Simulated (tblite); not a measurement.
Energy and gradient calculation, with input and output: CH4F2NSi

CH4F2NSi, multiplicity 4, computed with GFN2-xTB, R-SCC (tblite 0.8.0).

The geometry is that of the parent species in another charge or spin state. The geometry comes from this level: GFN2-xTB.

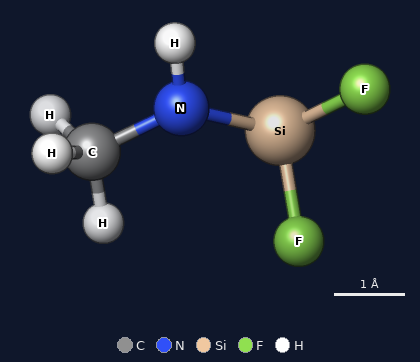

Figure 1. The structure as given in the input (ball-and-stick view, seen at a tilt). Bond lengths as drawn: C–H 1.09 Å, C–N 1.44 Å, F–Si 1.61 Å, H–N 1.01 Å and N–Si 1.72 Å.

**Input (xtb_job.py)**
```python
# GFN2-xTB energy and gradient
import json
import numpy as np
from tblite.interface import Calculator
from tblite.interface import symbols_to_numbers

symbols = list(map(str, np.loadtxt("molecule.xyz", skiprows=2, usecols=0, dtype=str, ndmin=1)))
numbers = np.array(symbols_to_numbers(symbols))
positions = np.loadtxt("molecule.xyz", skiprows=2, usecols=(1, 2, 3), ndmin=2) / 0.52917721

tb = Calculator("GFN2-xTB", numbers, positions, charge=0, uhf=3)
tb.set("accuracy", 0.1)
sp = tb.singlepoint()

print(f"Total energy: {sp.get('energy') * 627.5095:.8f} kcal/mol")
eps = np.atleast_2d(sp.get("orbital-energies")) * 27.211386
occ = np.atleast_2d(sp.get("orbital-occupations"))
filled = occ.sum(axis=0) if eps.shape[0] == 1 else occ[0]
homo = np.nonzero(filled > 0.5)[0].max()
print(f"HOMO {eps[0, homo]:.4f} eV")
if homo + 1 < eps.shape[1]:
    print(f"LUMO {eps[0, homo + 1]:.4f} eV, gap {eps[0, homo + 1] - eps[0, homo]:.4f} eV")
mu = sp.get("dipole") * 2.541746
print(f"|mu|: {np.linalg.norm(mu):.4f} D, components " + " ".join(f"{c:.4f}" for c in mu))
q = sp.get("charges")
g = sp.get("gradient")
print("atom     charge      dE/dx        dE/dy        dE/dz   (Eh/bohr)")
for i, s in enumerate(symbols):
    print(f"{s:<2}{i + 1:<3} {q[i]:9.4f} {g[i, 0]:12.7f} {g[i, 1]:12.7f} {g[i, 2]:12.7f}")
print(f"gradient norm {np.linalg.norm(g):.6f} Eh/bohr")
out = {k: np.asarray(sp.get(k)).tolist() for k in ("energy", "gradient", "charges", "dipole", "orbital-energies", "orbital-occupations")}
out.update(symbols=symbols, positions=(positions * 0.529177210903).tolist())
json.dump(out, open("results.json", "w"))
```

**File molecule.xyz**
```
9

C     -0.266740    -0.782150     0.921010
N     -0.393290     0.353620     0.040750
Si     0.380500     0.477100    -1.485700
F      0.275590     2.035520    -1.877020
F      1.959590     0.317300    -1.213920
H     -0.988090    -1.574240     0.696470
H     -0.420030    -0.456900     1.950860
H      0.737550    -1.188200     0.828550
H     -1.285070     0.817950     0.138990
```

Run on 1 thread of Intel Xeon @ 2.50GHz (Skylake/Cascade Lake), 189 GiB of memory available, shared host.

Launch command:
```bash
python xtb_job.py
```

**The program's output**
```
------------------------------------------------------------
  cycle        total energy    energy error   density error
------------------------------------------------------------
      1     -17.98067728765  -1.8101415E+01   3.4008932E-01
      2     -18.05823112662  -7.7553839E-02   2.5598523E-01
      3     -17.88745033039   1.7078080E-01   1.9836643E-01
      4     -18.01626643250  -1.2881610E-01   1.0108186E-01
      5     -18.05012597711  -3.3859545E-02   5.6367166E-02
      6     -18.05860114967  -8.4751726E-03   4.5344497E-02
      7     -18.06402615087  -5.4250012E-03   2.8119618E-02
      8     -18.00703611798   5.6990033E-02   7.2046422E-02
      9     -18.06821699433  -6.1180876E-02   1.6056497E-02
     10     -18.06675836634   1.4586280E-03   1.9638200E-02
     11     -18.06861215238  -1.8537860E-03   1.3857477E-02
     12     -18.06914339376  -5.3124138E-04   1.1906822E-02
     13     -18.06960847426  -4.6508050E-04   9.8742336E-03
     14     -18.07059984062  -9.9136636E-04   2.5784353E-03
     15     -18.07038333440   2.1650622E-04   5.0564338E-03
     16     -18.07067107635  -2.8774195E-04   7.3607952E-04
     17     -18.07058174411   8.9332240E-05   2.8801863E-03
     18     -18.07067441974  -9.2675632E-05   4.1003817E-04
     19     -18.07067603427  -1.6145326E-06   1.0178537E-04
     20     -18.07067613868  -1.0440479E-07   1.9483745E-05
     21     -18.07067609752   4.1154934E-08   6.3161712E-05
     22     -18.07067614184  -4.4314728E-08   9.5228702E-06
     23     -18.07067614281  -9.6832409E-10   1.2243684E-06
------------------------------------------------------------

 total:                                   0.016 sec
Total energy: -11339.52095104 kcal/mol
HOMO -3.1060 eV
LUMO -2.3357 eV, gap 0.7703 eV
|mu|: 6.6576 D, components -2.8779 -1.8333 5.7167
atom     charge      dE/dx        dE/dy        dE/dz   (Eh/bohr)
C 1     -0.0511   -0.0120067   -0.0250674    0.0016605
N 2     -0.1735    0.0258133    0.0299666   -0.0430043
Si3      0.2552    0.0534733    0.0791943    0.0573089
F 4     -0.2557   -0.0220946   -0.0569635    0.0019621
F 5     -0.2550   -0.0516711   -0.0222434   -0.0124271
H 6      0.1288    0.0024864   -0.0032651    0.0029112
H 7      0.0866    0.0063375    0.0018196   -0.0054818
H 8      0.0966   -0.0010790    0.0017168    0.0050012
H 9      0.1682   -0.0012591   -0.0051580   -0.0079307
gradient norm 0.154530 Eh/bohr
```

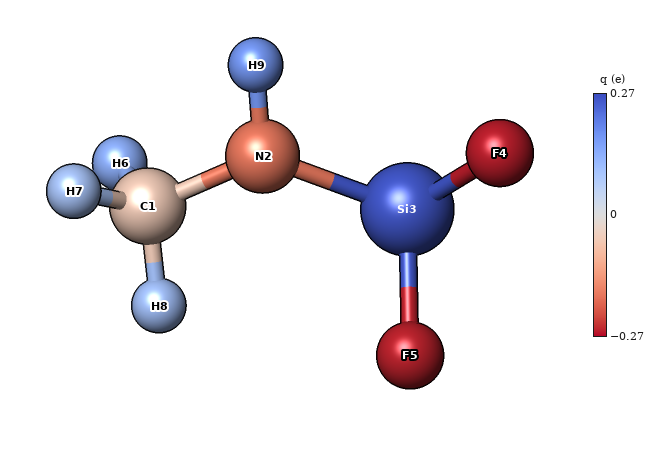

Figure 2. Mulliken charges, as the colour of each atom (ball-and-stick view, seen at a tilt; atoms are numbered from 1 in the order of the input). By element: C −0.05, N −0.17, Si +0.26, F −0.26 and H +0.09 to +0.17 e.

**Summary**

```tsv
quantity	value
outcome	converged
total energy	−18.070676 hartree
basis functions	29
largest force	5.730 eV/Å
dipole moment	6.66 D
peak memory	0.068 GiB
```

**Remarks**

The record of the run, not the program, notes: no spin polarisation.

The tblite run behind this (9 atoms in its input) took 0.33 s of wall time on one thread of Intel Xeon at 2.5 GHz (Skylake/Cascade Lake). The machine was shared, so the time is rough.
